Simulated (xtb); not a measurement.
# [CH7O2Si2]− (SMILES C[SiH-]O[SiH2]O) at GFN1-xTB

We compute a geometry optimisation of [CH7O2Si2]−. 

The results are computed with xtb 6.7.1 later snapshot.

## 1. The molecule

[CH7O2Si2]−: 12 atoms, total charge -1, spin state singlet. SMILES: `C[SiH-]O[SiH2]O`. All atoms were displaced at random from a relaxed shape. The run starts from this shape.

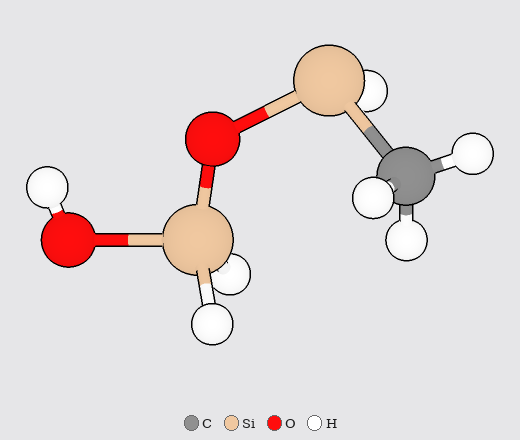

The structure, seen from a chosen angle (carbon grey, silicon light orange, oxygen red, hydrogen white).

## 2. A geometry optimisation at GFN1-xTB

Input file input.inp:

```
$opt
   engine=inertial
$end
```

Input file mol.xyz:

```xyz
12
start
C     -1.86770    -0.84421     0.35730
Si    -0.96217     0.43895     1.44591
O      0.36790     1.11224     0.34497
Si     1.25666     0.28754    -0.57965
O      2.46577     1.56451    -1.10560
H     -2.57892    -1.32374     0.87215
H     -1.22861    -1.54240    -0.07764
H     -2.34578    -0.31316    -0.57040
H     -0.17859    -0.50084     2.19071
H      2.16171    -0.78172    -0.13349
H      0.70794    -0.20874    -1.91401
H      2.28226     2.27677    -0.73407
```

Run with:

```
$ xtb mol.xyz -I input.inp -c -1 --gfn 1 --opt normal > run.log 2> xtb.err
```

The program printed:

```text
* xtb version 6.7.1
   ID    Z sym.   atoms
    1    6 C      1
    2   14 Si     2, 4
    3    8 O      3, 5
    4    1 H      6-12

           -------------------------------------------------
          |                Calculation Setup                |
           -------------------------------------------------

          program call               : xtb mol.xyz -I input.inp -c -1 --gfn 1 --opt normal
          coordinate file            : mol.xyz
          omp threads                :                     1

molecular fragmentation (1/2 indicates fragments):
111111112121
# atoms in fragment 1/2:    10     2
 fragment masses (1/2) :      105.22        2.02
CMA distance (Bohr)    :   1.594
constraining FC (au)   :  0.0500

           -------------------------------------------------
          |                 G F N 1 - x T B                 |
           -------------------------------------------------

      * Hamiltonian:
        H0-scaling (s, p, d)           1.850000    2.250000    2.000000
        zeta-weighting                 0.000000
      * Dispersion:
        s8                             2.400000
        a1                             0.630000
        a2                             5.000000
        s9                             0.000000
      * Repulsion:
        kExp                           1.500000
        rExp                           1.000000
      * Coulomb:
        alpha                          2.000000
        third order                    atomic
        anisotropic                    false
      * Halogen bond correction:
        rad-scale                      1.300000
        damping                        0.440000

          ...................................................
          :                      SETUP                      :
          :.................................................:
          :  # basis functions                  46          :
          :  # atomic orbitals                  44          :
          :  # shells                           26          :
          :  # electrons                        32          :
          :  # halogen bonds                     0          :
          :  max. iterations                   250          :
          :  Hamiltonian                  GFN1-xTB          :
          :  restarted?                      false          :
          :  GBSA solvation                  false          :
          :  PC potential                    false          :
          :  electronic temp.          300.0000000     K    :
          :  accuracy                    1.0000000          :
          :  -> integral cutoff          0.2500000E+02      :
          :  -> integral neglect         0.1000000E-07      :
          :  -> SCF convergence          0.1000000E-05 Eh   :
          :  -> wf. convergence          0.2000000E-04 e    :
          :  Broyden damping             0.4000000          :
          :  net charge                         -1          :
          :  unpaired electrons                  0          :
          ...................................................

 iter      E             dE          RMSdq      gap      omega  full diag
   1    -19.4908752 -0.194909E+02  0.698E+00    4.05       0.0  T
   2    -19.5129191 -0.220440E-01  0.414E+00    4.00       1.0  T
   3    -19.5124842  0.434893E-03  0.545E-01    3.95       1.0  T
[... 7 lines of this table left out ...]
  11    -19.5145366 -0.556781E-10  0.355E-05    3.98     812.2  T

   *** convergence criteria satisfied after 11 iterations ***

         #    Occupation            Energy/Eh            Energy/eV
      -------------------------------------------------------------
         1        2.0000           -0.5811243             -15.8132
       ...           ...                  ...                  ...
        10        2.0000           -0.3385224              -9.2117
        11        2.0000           -0.3342915              -9.0965
        12        2.0000           -0.3277432              -8.9183
[... 8 lines of this table left out ...]
        21                          0.0712569               1.9390
       ...                                ...                  ...
        44                          1.6566755              45.0804
      -------------------------------------------------------------
                  HL-Gap            0.1461482 Eh            3.9769 eV
             Fermi-level           -0.0939697 Eh           -2.5570 eV

 SCC (total)                   0 d,  0 h,  0 min,  0.009 sec
 SCC setup                      ...        0 min,  0.000 sec (  0.803%)
 Dispersion                     ...        0 min,  0.000 sec (  0.389%)
 classical contributions        ...        0 min,  0.000 sec (  0.089%)
 integral evaluation            ...        0 min,  0.002 sec ( 21.760%)
 iterations                     ...        0 min,  0.003 sec ( 35.954%)
 molecular gradient             ...        0 min,  0.003 sec ( 39.709%)
 printout                       ...        0 min,  0.000 sec (  1.181%)

[... 23 lines left out ...]
          :   energy convergence        0.5000000E-05 Eh    :
[... 60 lines left out ...]
 * total energy  :   -19.3533682 Eh     change    :  -0.1130336E-01 Eh
[... 50 lines left out ...]
 * total energy  :   -19.3645455 Eh     change    :  -0.7928658E-03 Eh
[... 54 lines left out ...]
 * total energy  :   -19.3654960 Eh     change    :  -0.4679760E-03 Eh
[... 52 lines left out ...]
 * total energy  :   -19.3676212 Eh     change    :  -0.8075384E-03 Eh
[... 50 lines left out ...]
 * total energy  :   -19.3709091 Eh     change    :  -0.1208848E-02 Eh
[... 50 lines left out ...]
 * total energy  :   -19.3741012 Eh     change    :  -0.8653493E-03 Eh
[... 51 lines left out ...]
 * total energy  :   -19.3756587 Eh     change    :  -0.4753085E-03 Eh
[... 50 lines left out ...]
 * total energy  :   -19.3776505 Eh     change    :  -0.6610333E-03 Eh
[... 50 lines left out ...]
 * total energy  :   -19.3789907 Eh     change    :  -0.3819584E-03 Eh
[... 54 lines left out ...]
 * total energy  :   -19.3804518 Eh     change    :  -0.5280131E-03 Eh
[... 50 lines left out ...]
 * total energy  :   -19.3813689 Eh     change    :  -0.2890197E-03 Eh
[... 50 lines left out ...]
 * total energy  :   -19.3831728 Eh     change    :  -0.3760577E-03 Eh
[... 52 lines left out ...]
 * total energy  :   -19.3849566 Eh     change    :  -0.6115715E-03 Eh
[... 54 lines left out ...]
 * total energy  :   -19.3865890 Eh     change    :  -0.1917152E-03 Eh
[... 52 lines left out ...]
 * total energy  :   -19.3868485 Eh     change    :  -0.7926587E-04 Eh
[... 54 lines left out ...]
 * total energy  :   -19.3870190 Eh     change    :  -0.5412770E-04 Eh
[... 56 lines left out ...]
 * total energy  :   -19.3872772 Eh     change    :  -0.1044108E-03 Eh
[... 55 lines left out ...]
 * total energy  :   -19.3876192 Eh     change    :  -0.1265519E-03 Eh
[... 52 lines left out ...]
 * total energy  :   -19.3881529 Eh     change    :  -0.1709875E-03 Eh
[... 52 lines left out ...]
 * total energy  :   -19.3888817 Eh     change    :  -0.2749951E-03 Eh
[... 42 lines left out ...]
 * total energy  :   -19.3919902 Eh     change    :  -0.5027966E-04 Eh
[... 53 lines left out ...]
 * total energy  :   -19.3921998 Eh     change    :  -0.7350726E-04 Eh
[... 53 lines left out ...]
 * total energy  :   -19.3924249 Eh     change    :  -0.9206613E-04 Eh
[... 54 lines left out ...]
 * total energy  :   -19.3926927 Eh     change    :  -0.9907830E-04 Eh
[... 53 lines left out ...]
 * total energy  :   -19.3929967 Eh     change    :  -0.1118141E-03 Eh
[... 54 lines left out ...]
 * total energy  :   -19.3933308 Eh     change    :  -0.1171153E-03 Eh
[... 50 lines left out ...]
 * total energy  :   -19.3936499 Eh     change    :  -0.1038102E-03 Eh
[... 51 lines left out ...]
 * total energy  :   -19.3938597 Eh     change    :  -0.6651610E-04 Eh
[... 55 lines left out ...]
 * total energy  :   -19.3939744 Eh     change    :  -0.9721104E-05 Eh
[... 49 lines left out ...]
 * total energy  :   -19.3940029 Eh     change    :  -0.9853343E-05 Eh
[... 50 lines left out ...]
 * total energy  :   -19.3940333 Eh     change    :  -0.1105628E-04 Eh
[... 50 lines left out ...]
 * total energy  :   -19.3940721 Eh     change    :  -0.1380132E-04 Eh
[... 50 lines left out ...]
 * total energy  :   -19.3941184 Eh     change    :  -0.1673880E-04 Eh
[... 54 lines left out ...]
 * total energy  :   -19.3941725 Eh     change    :  -0.1887411E-04 Eh
[... 51 lines left out ...]
 * total energy  :   -19.3942325 Eh     change    :  -0.2028326E-04 Eh
[... 54 lines left out ...]
 * total energy  :   -19.3942855 Eh     change    :  -0.1678330E-04 Eh
[... 54 lines left out ...]
 * total energy  :   -19.3943225 Eh     change    :  -0.9771369E-05 Eh
[... 54 lines left out ...]
 * total energy  :   -19.3943473 Eh     change    :  -0.7905290E-05 Eh
[... 52 lines left out ...]
 * total energy  :   -19.3943660 Eh     change    :  -0.5371011E-05 Eh
[... 38 lines left out ...]
   *** GEOMETRY OPTIMIZATION CONVERGED AFTER 128 CYCLES ***
[... 91 lines left out ...]
   *** convergence criteria satisfied after 3 iterations ***
[... 1 line left out ...]
         #    Occupation            Energy/Eh            Energy/eV
      -------------------------------------------------------------
         1        2.0000           -0.6253398             -17.0164
       ...           ...                  ...                  ...
        10        2.0000           -0.3418450              -9.3021
        11        2.0000           -0.3244074              -8.8276
        12        2.0000           -0.3167226              -8.6185
[... 8 lines of this table left out ...]
        21                          0.0604659               1.6454
       ...                                ...                  ...
        44                          1.6632086              45.2582
      -------------------------------------------------------------
                  HL-Gap            0.1511751 Eh            4.1137 eV
             Fermi-level           -0.0887322 Eh           -2.4145 eV

 SCC (total)                   0 d,  0 h,  0 min,  0.006 sec
 SCC setup                      ...        0 min,  0.000 sec (  0.752%)
 Dispersion                     ...        0 min,  0.000 sec (  0.290%)
 classical contributions        ...        0 min,  0.000 sec (  0.113%)
 integral evaluation            ...        0 min,  0.002 sec ( 29.699%)
 iterations                     ...        0 min,  0.001 sec ( 13.061%)
 molecular gradient             ...        0 min,  0.003 sec ( 54.325%)
 printout                       ...        0 min,  0.000 sec (  1.601%)

         :::::::::::::::::::::::::::::::::::::::::::::::::::::
         ::                     SUMMARY                     ::
         :::::::::::::::::::::::::::::::::::::::::::::::::::::
         :: total energy             -19.394368924136 Eh    ::
         :: gradient norm              0.000675596896 Eh/a0 ::
         :: HOMO-LUMO gap              4.113682846632 eV    ::
         ::.................................................::
         :: SCC energy               -19.537232091905 Eh    ::
         :: -> electrostatic           0.160395259978 Eh    ::
         :: repulsion energy           0.146906139483 Eh    ::
         :: dispersion energy         -0.004042971714 Eh    ::
         :: halogen bond corr.         0.000000000000 Eh    ::
         :: add. restraining           0.000000000000 Eh    ::
         :: total charge              -1.000000000000 e     ::
         :::::::::::::::::::::::::::::::::::::::::::::::::::::

           -------------------------------------------------
          |                Property Printout                |
           -------------------------------------------------

    * Orbital Energies and Occupations

         #    Occupation            Energy/Eh            Energy/eV
      -------------------------------------------------------------
         1        2.0000           -0.6253398             -17.0164
       ...           ...                  ...                  ...
         4        2.0000           -0.4328039             -11.7772
         5        2.0000           -0.4184497             -11.3866
         6        2.0000           -0.3993627             -10.8672
[... 20 lines of this table left out ...]
        27                          0.1378619               3.7514
       ...                                ...                  ...
        44                          1.6632086              45.2582
      -------------------------------------------------------------
                  HL-Gap            0.1511751 Eh            4.1137 eV
             Fermi-level           -0.0887322 Eh           -2.4145 eV

  Mulliken/CM5 charges         n(s)   n(p)   n(d)
     1     -0.12489 -0.23720   0.999  3.126  0.000
     2     -0.43583 -0.56266   1.514  2.431  0.492
     3     -0.34135 -0.35972   1.625  4.717  0.000
[... 8 lines of this table left out ...]
    12      0.33160  0.51160   0.668  0.000  0.000

Wiberg/Mayer (AO) data.
largest (>0.10) Wiberg bond orders for each atom

 ---------------------------------------------------------------------------
     #   Z sym  total        # sym  WBO       # sym  WBO       # sym  WBO
 ---------------------------------------------------------------------------
     1   6      3.937 --     2      1.039     6      0.962     8      0.962
                             7      0.959
     2  14      3.293 --     1      1.039     3      1.035     9      1.011
     3   8      2.583 --     4      1.495     2      1.035
     4  14      4.829 --     3      1.495     5      1.337    11      0.947
                            10      0.947
     5   8      2.235 --     4      1.337    12      0.865
     6   1      1.011 --     1      0.962
     7   1      1.005 --     1      0.959
[... 4 lines of this table left out ...]
    12   1      0.892 --     5      0.865
 ---------------------------------------------------------------------------

Topologies differ in total number of bonds
Writing topology from bond orders to xtbtopo.mol

 dipole moment from electron density (au)
     X       Y       Z
   1.4970  -0.4107  -1.9767  total (Debye):    6.388

           -------------------------------------------------
          |                Geometry Summary                 |
           -------------------------------------------------

      molecular mass/u    :      107.2361284
   center of mass at/Å    :        0.3165327       0.4234512       0.1012458
  moments of inertia/u·Å² :        0.5893415E+02   0.3914060E+03   0.4275155E+03
rotational constants/cm⁻¹ :        0.2860418E+00   0.4306943E-01   0.3943163E-01

 * 9 selected distances

     #   Z          #   Z                                           value/Å
     3   8          4  14                                         1.6089407
     4  14          5   8                                         1.6218540 (max)
     1   6          6   1                                         1.0978726
     1   6          7   1                                         1.0989903
     1   6          8   1                                         1.0970109
     2  14          9   1                                         1.4655279
     4  14         10   1                                         1.4473605
     4  14         11   1                                         1.4470086
     5   8         12   1                                         0.9438135 (min)

 * 4 distinct bonds (by element types)

   Z      Z             #   av. dist./Å        max./Å        min./Å
   1 H    6 C           3     1.0979579     1.0989903     1.0970109
   1 H    8 O           1     0.9438135     0.9438135     0.9438135
   1 H   14 Si          3     1.4532990     1.4655279     1.4470086
   8 O   14 Si          2     1.6153974     1.6218540     1.6089407

optimized geometry written to: xtbopt.xyz

           -------------------------------------------------
          | TOTAL ENERGY              -19.394368924136 Eh   |
          | GRADIENT NORM               0.000675596896 Eh/α |
          | HOMO-LUMO GAP               4.113682846632 eV   |
           -------------------------------------------------

------------------------------------------------------------------------
------------------------------------------------------------------------
 total:
 * wall-time:     0 d,  0 h,  0 min,  0.908 sec
 *  cpu-time:     0 d,  0 h,  0 min,  0.908 sec
 * ratio c/w:     1.000 speedup
 SCF:
 * wall-time:     0 d,  0 h,  0 min,  0.009 sec
 *  cpu-time:     0 d,  0 h,  0 min,  0.009 sec
 * ratio c/w:     1.000 speedup
 ANC optimizer:
 * wall-time:     0 d,  0 h,  0 min,  0.895 sec
 *  cpu-time:     0 d,  0 h,  0 min,  0.895 sec
 * ratio c/w:     1.000 speedup
```

Standard error:

```text
normal termination of xtb
```

It also wrote xtbopt.xyz:

```text
12
 energy: -19.394368924136 gnorm: 0.000675596896 xtb: 6.7.1
C           -2.13548304111460       -0.88308732571019        0.45978405627191
Si          -1.01408662844585        0.43576686002505        1.38212712023963
O            0.35236984263986        0.46009023618524        0.25866130050564
Si           1.58863415658723        0.37548910648538       -0.76758575137644
O            2.43598833892321        1.74065174673842       -0.98833850817020
H           -2.96029727059186       -1.23268948760135        1.09443659462593
H           -1.58043777186125       -1.77890252882778        0.14798384341368
H           -2.60675601374149       -0.48110828501750       -0.44561489110042
H           -0.42191709179254       -0.55235341931503        2.28806590655209
H            2.55884771309761       -0.57528553234192       -0.26802057493080
H            1.09361653058589        0.03326343053852       -2.08351608858145
H            2.76999123571380        2.62336519884115       -0.98180300744958
```

It took 0.92 s on 1 thread of Arm Neoverse V2, shared host.

Steps, from the record of the run:

```csv
step,energy from the first frame kept (eV)
0,0.0000
6,-1.3990
12,-1.4827
18,-1.6590
24,-1.7556
30,-1.8319
36,-1.9059
42,-1.9989
48,-2.0106
54,-2.0269
60,-2.0612
66,-2.1258
72,-2.1458
78,-2.1577
84,-2.1732
90,-2.1910
96,-2.1998
102,-2.2014
108,-2.2037
114,-2.2069
120,-2.2093
126,-2.2105
128,-2.2106
```

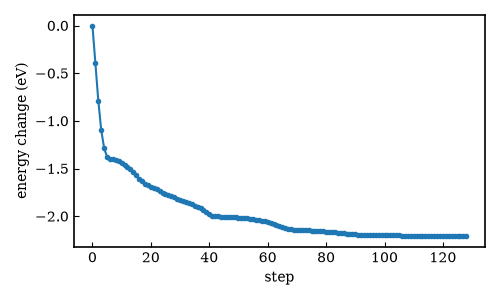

Energy along the run.

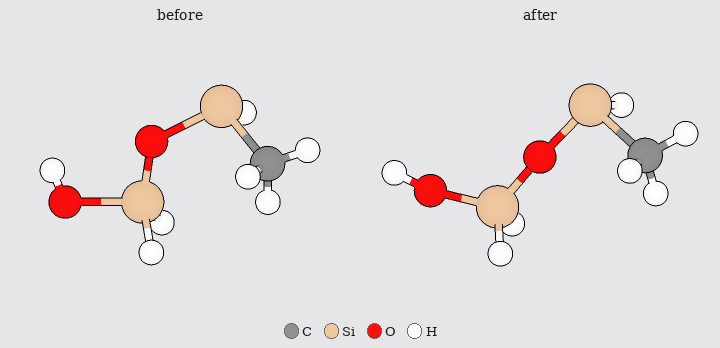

Before and after, at one scale.

After the run. Bond lengths: C1–Si2 1.962 Å, Si2–O3 1.769 Å, O3–Si4 1.609 Å, Si4–O5 1.622 Å, C1–H6 1.098 Å, C1–H7 1.099 Å, C1–H8 1.097 Å, Si2–H9 1.466 Å, Si4–H10 1.447 Å, Si4–H11 1.447 Å, O5–H12 0.944 Å. Some angles: C1–Si2–O3 98.8°, Si2–O3–Si4 176.2°, O3–Si4–O5 116.4°, C1–Si2–H9 93.9°, O3–Si2–H9 95.1°, Si2–C1–H6 111.8°, Si2–C1–H7 113.1°, Si2–C1–H8 112.8°, O3–Si4–H10 109.2°, O3–Si4–H11 109.2°.

## 3. What came out

At GFN1-xTB:

| quantity | value |
| --- | --- |
| total energy at the end | -19.39437 Eh |
| HOMO energy | -4.47 eV |
| LUMO energy | -0.36 eV |
| HOMO–LUMO gap | 4.11 eV |
| dispersion energy | -10.61 kJ/mol |

At the final geometry: Bond lengths: C1–Si2 1.962 Å, Si2–O3 1.769 Å, O3–Si4 1.609 Å, Si4–O5 1.622 Å, C1–H6 1.098 Å, C1–H7 1.099 Å, C1–H8 1.097 Å, Si2–H9 1.466 Å, Si4–H10 1.447 Å, Si4–H11 1.447 Å, O5–H12 0.944 Å. Some angles: C1–Si2–O3 98.8°, Si2–O3–Si4 176.2°, O3–Si4–O5 116.4°, C1–Si2–H9 93.9°, O3–Si2–H9 95.1°, Si2–C1–H6 111.8°, Si2–C1–H7 113.1°, Si2–C1–H8 112.8°, O3–Si4–H10 109.2°, O3–Si4–H11 109.2°. The optimisation took 128 steps and changed the energy by -2.211 eV.
